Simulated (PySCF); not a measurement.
**C4H6S2Si: a changed input and its effect**

System: C4H6S2Si, SMILES [SiH3]Sc1cccs1.
Method of run A: GIAO PBE0/pcSseg-1 NMR shielding, non-relativistic, gas phase (PySCF 2.14.0).

The geometry comes from this level: GFN2-xTB, MD frame at 250 fs, 200 K. Text and figures count atoms from 1; the logs count them from 0 in places.

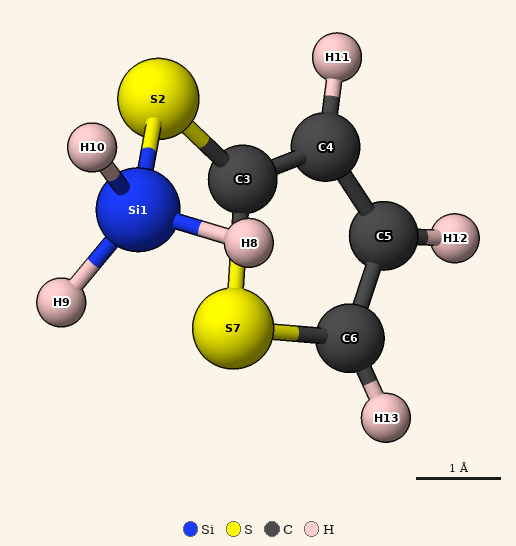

Figure 1. The input geometry (ball-and-stick view, seen at a tilt; atoms are numbered from 1 in the order of the input). Bond lengths as drawn: C–C 1.35 to 1.43 Å, C–H 1.05 to 1.10 Å, C–S 1.73 to 1.78 Å, H–Si 1.44 to 1.49 Å and S–Si 2.14 Å.

**Input, run A**
```
{"job": {"kind": "nmr", "xc": "PBE0", "basis": "pcSseg-1", "pop": false}, "charge": 0, "multiplicity": 1}
Si     2.312500     1.176000     0.164400
S      1.234200    -0.301400     1.277600
C     -0.214800    -0.412700     0.336700
C     -1.487800    -0.631600     0.744300
C     -2.471300    -0.586900    -0.288000
C     -1.911100    -0.174600    -1.479600
S     -0.164000    -0.098200    -1.419400
H      1.454400     2.337400     0.018100
H      2.822200     0.583700    -1.098400
H      3.419500     1.642800     0.965700
H     -1.675000    -0.928200     1.786200
H     -3.560800    -0.682200    -0.290500
H     -2.346400     0.178000    -2.362900
```

The first line tells a small driver script what to run in PySCF; the rest is the geometry in Å.

Launched with:
```bash
OMP_NUM_THREADS=1 python <driver script> task.json out
```

Hardware: 1 CPU thread, shared host.

**Output (run A)**
```
coarse grid: 12936 points
cycle   1  E = -1241.1675074136  dE =  1.046e+00  |g| = 3.187e-01  |ddm| = 3.750e+00
cycle   2  E = -1241.1402110064  dE =  2.730e-02  |g| = 4.465e-01  |ddm| = 8.146e-01
cycle   3  E = -1241.1928210817  dE = -5.261e-02  |g| = 8.636e-02  |ddm| = 5.891e-01
cycle   4  E = -1241.1949050897  dE = -2.084e-03  |g| = 2.866e-02  |ddm| = 1.452e-01
cycle   5  E = -1241.1950882561  dE = -1.832e-04  |g| = 1.161e-02  |ddm| = 4.630e-02
cycle   6  E = -1241.1951232137  dE = -3.496e-05  |g| = 4.214e-03  |ddm| = 1.886e-02
cycle   7  E = -1241.1951273346  dE = -4.121e-06  |g| = 1.281e-03  |ddm| = 4.886e-03
final grid: 112488 points
cycle   8  E = -1241.2409631504  dE = -1.253e-05  |g| = 9.549e-03  |ddm| = 2.878e-02
cycle   9  E = -1241.2409297373  dE =  3.341e-05  |g| = 1.447e-02  |ddm| = 2.562e-02
cycle  10  E = -1241.2409856743  dE = -5.594e-05  |g| = 1.283e-03  |ddm| = 1.785e-02
cycle  11  E = -1241.2409861102  dE = -4.358e-07  |g| = 4.055e-04  |ddm| = 2.003e-03
cycle  12  E = -1241.2409861492  dE = -3.898e-08  |g| = 9.091e-05  |ddm| = 5.098e-04
cycle  13  E = -1241.2409861511  dE = -1.946e-09  |g| = 3.882e-05  |ddm| = 1.595e-04
cycle  14  E = -1241.2409861515  dE = -3.756e-10  |g| = 1.622e-05  |ddm| = 5.824e-05
converged SCF energy = -1241.2409861515

GIAO shielding tensors (ppm)
atom      isotropic    diamagn.    paramagn.     s11        s22        s33       span
  0 Si     405.172     878.494    -473.322    369.403    385.476    460.637     91.235
  1 S      612.846    1056.867    -444.021    397.163    562.805    878.571    481.408
  2 C       35.090     265.801    -230.711    -44.776     32.386    117.660    162.436
  3 C       56.057     249.164    -193.107    -25.467     52.092    141.547    167.014
  4 C       52.045     254.352    -202.307    -37.919     48.667    145.387    183.306
  5 C       39.327     263.017    -223.690    -54.474     37.663    134.792    189.265
  6 S      215.236    1058.427    -843.192      7.605    271.130    366.972    359.368
  7 H       27.094      29.044      -1.950     23.615     25.602     32.064      8.449
  8 H       26.263      28.265      -2.002     22.168     24.929     31.693      9.524
  9 H       27.188      28.137      -0.949     23.383     24.805     33.378      9.995
 10 H       24.363      30.378      -6.016     20.635     23.550     28.903      8.268
 11 H       24.005      28.927      -4.922     21.057     22.913     28.045      6.988
 12 H       24.606      32.335      -7.729     21.977     23.791     28.050      6.073
```

For run B the input was changed thus:
```diff
-Si     2.312500     1.176000     0.164400
-S      1.234200    -0.301400     1.277600
-C     -0.214800    -0.412700     0.336700
-C     -1.487800    -0.631600     0.744300
-C     -2.471300    -0.586900    -0.288000
-C     -1.911100    -0.174600    -1.479600
-S     -0.164000    -0.098200    -1.419400
-H      1.454400     2.337400     0.018100
-H      2.822200     0.583700    -1.098400
-H      3.419500     1.642800     0.965700
-H     -1.675000    -0.928200     1.786200
-H     -3.560800    -0.682200    -0.290500
-H     -2.346400     0.178000    -2.362900
+Si     2.541300     0.933200     0.399300
+S      0.996400    -0.199800     1.426000
+C     -0.446900    -0.439100     0.480100
+C     -1.697800    -0.676200     0.898600
+C     -2.706700    -0.744400    -0.131900
+C     -2.159000    -0.434600    -1.320000
+S     -0.422600    -0.333900    -1.290900
+H      1.990500     2.139600    -0.211900
+H      3.120100    -0.032200    -0.566300
+H      3.509800     1.419200     1.432700
+H     -1.943200    -0.795800     1.965800
+H     -3.740200    -0.966000     0.058900
+H     -2.627800    -0.393600    -2.300500
```

What does this change do to the results?

With the same method and basis, run B lies 1.2 kcal/mol lower. The LUMO goes from −0.90 to −0.72 eV. The dipole moment goes from 1.36 to 1.08 D. Of all shieldings, the largest change is that of S7, by +18.8 ppm. The number of SCF iterations is the same.

**Output (run B)**
```
coarse grid: 12936 points
cycle   1  E = -1241.1637888410  dE =  1.024e+00  |g| = 3.442e-01  |ddm| = 3.727e+00
cycle   2  E = -1241.1341079398  dE =  2.968e-02  |g| = 4.732e-01  |ddm| = 9.022e-01
cycle   3  E = -1241.1940026191  dE = -5.989e-02  |g| = 8.866e-02  |ddm| = 6.309e-01
cycle   4  E = -1241.1962298655  dE = -2.227e-03  |g| = 2.865e-02  |ddm| = 1.518e-01
cycle   5  E = -1241.1964214106  dE = -1.915e-04  |g| = 9.996e-03  |ddm| = 4.453e-02
cycle   6  E = -1241.1964451595  dE = -2.375e-05  |g| = 4.421e-03  |ddm| = 1.718e-02
cycle   7  E = -1241.1964497310  dE = -4.571e-06  |g| = 1.116e-03  |ddm| = 4.844e-03
final grid: 112488 points
cycle   8  E = -1241.2428206008  dE = -1.272e-05  |g| = 9.184e-03  |ddm| = 2.954e-02
cycle   9  E = -1241.2427901841  dE =  3.042e-05  |g| = 1.386e-02  |ddm| = 2.403e-02
cycle  10  E = -1241.2428414358  dE = -5.125e-05  |g| = 1.293e-03  |ddm| = 1.675e-02
cycle  11  E = -1241.2428418772  dE = -4.414e-07  |g| = 3.808e-04  |ddm| = 1.933e-03
cycle  12  E = -1241.2428419109  dE = -3.367e-08  |g| = 8.934e-05  |ddm| = 4.660e-04
cycle  13  E = -1241.2428419129  dE = -1.954e-09  |g| = 3.490e-05  |ddm| = 1.555e-04
cycle  14  E = -1241.2428419132  dE = -2.988e-10  |g| = 1.485e-05  |ddm| = 5.210e-05
converged SCF energy = -1241.2428419132

GIAO shielding tensors (ppm)
atom      isotropic    diamagn.    paramagn.     s11        s22        s33       span
  0 Si     401.836     878.505    -476.669    362.229    386.817    456.462     94.233
  1 S      612.115    1057.034    -444.919    413.837    528.893    893.615    479.778
  2 C       44.998     263.440    -218.442    -33.741     46.644    122.091    155.833
  3 C       54.897     249.834    -194.937    -24.824     51.639    137.878    162.702
  4 C       55.704     256.167    -200.463    -26.234     47.093    146.253    172.487
  5 C       49.121     260.873    -211.752    -32.334     42.755    136.942    169.276
  6 S      234.029    1057.870    -823.841     46.849    303.275    351.964    305.116
  7 H       26.717      28.937      -2.220     23.211     25.308     31.633      8.423
  8 H       26.072      28.073      -2.001     22.002     24.444     31.770      9.768
  9 H       26.427      27.282      -0.855     22.814     24.404     32.062      9.247
 10 H       24.467      30.577      -6.110     20.580     24.090     28.729      8.149
 11 H       24.540      30.067      -5.528     21.827     24.497     27.295      5.468
 12 H       24.669      30.218      -5.549     21.517     24.025     28.466      6.949
```

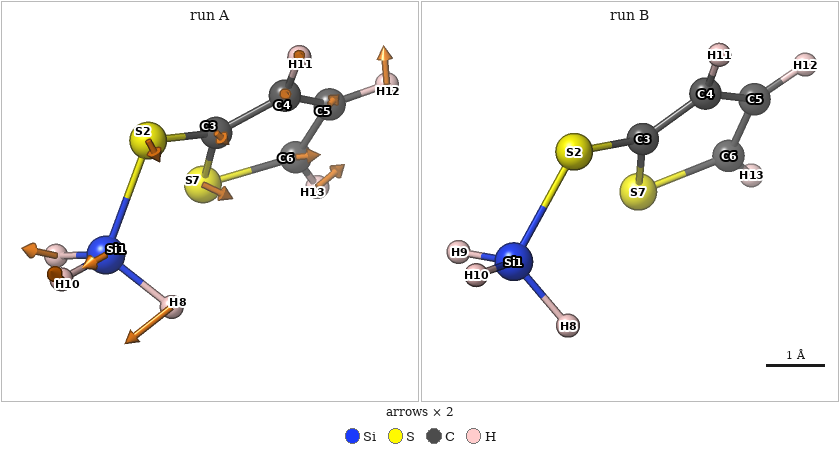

Figure 2. The two input geometries at one scale (ball-and-stick view, seen at a tilt). The orange arrows on the first give the shifts of the atoms after the best rigid fit, magnified 2 times. H8 moves most after the best rigid fit: 0.52 Å. Largest moves by element: H 0.52 Å, S 0.31 Å, Si 0.28 Å, C 0.23 Å. Among the contacts that change: Si1–H10 1.444 → 1.497 Å, C6–H13 1.046 → 1.088 Å, C5–C6 1.380 → 1.344 Å, Si1–S2 2.141 → 2.174 Å.

**The two runs side by side**

```csv
quantity,run A,run B
outcome,converged,converged
total energy (hartree),−1241.240986,−1241.242842
HOMO (eV),−6.34,−6.29
LUMO (eV),−0.90,−0.72
dipole moment (D),1.36,1.08
shielding of Si1 (ppm),405.2,401.8
shielding of C3 (ppm),35.1,45.0
shielding of C4 (ppm),56.1,54.9
shielding of C5 (ppm),52.0,55.7
shielding of C6 (ppm),39.3,49.1
shielding of S7 (ppm),215.2,234.0
shielding of H10 (ppm),27.2,26.4
SCF iterations,14,14
basis functions,170,170
wall time (shared host),51 s,45 s
```

Hardware for the timed runs behind this: one thread of Intel Xeon at 2.5 GHz. The machines were shared with other jobs.
